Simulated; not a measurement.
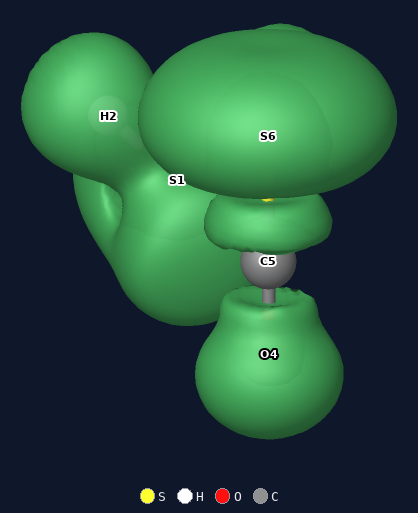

*H$_{2}$S···COS (SMILES S.O=C=S). Isosurface of the ELF at 0.75 (green), seen at an oblique angle. Only the valence region is drawn (cores and ρ < 0.01 e/Å³ removed).*

Geometry: PBE0-D4/def2-TZVP.

Computed with RKS PBE0-D4/def2-TZVPPD.

```xyz
6

S    -0.6296    0.0186   -1.8710
H     0.2758    0.9990   -1.7354
H     0.3118   -0.9327   -1.7788
O    -1.2606   -0.1268    1.9432
C    -0.1216   -0.0385    1.8053
S     1.4243    0.0805    1.6369
```

Q: Identify the bonds, lone pairs and shells in this picture.

A: The ELF exceeds this value in one region between bonded C–S atoms (shared pairs), one region on O in which the atom's valence shell and bonds are merged, one ring or bowl of non-bonding electrons around S and one joined region spread over several atoms (H, S), in which their bonds and any lone pairs are merged.

Values along some short contacts:
C5···S1 (3.71 Å): the ELF dips to about 0 between them: a weak contact between the two molecules. C–O (1.15 Å): the ELF peaks at about 0.85 between the atoms (a short, multiple covalent bond).

Time and hardware: the PBE0-D4/def2-TZVPPD run behind this (6 atoms in its input) took 1.9 s (wall time) on 4 threads of Intel Xeon Platinum 8259CL. Command: `dft run in.yaml --threads 4 --pin off --events-out ev --progress --plain --max-ram 9574MiB`. The host was shared with other jobs. The program was a development build.
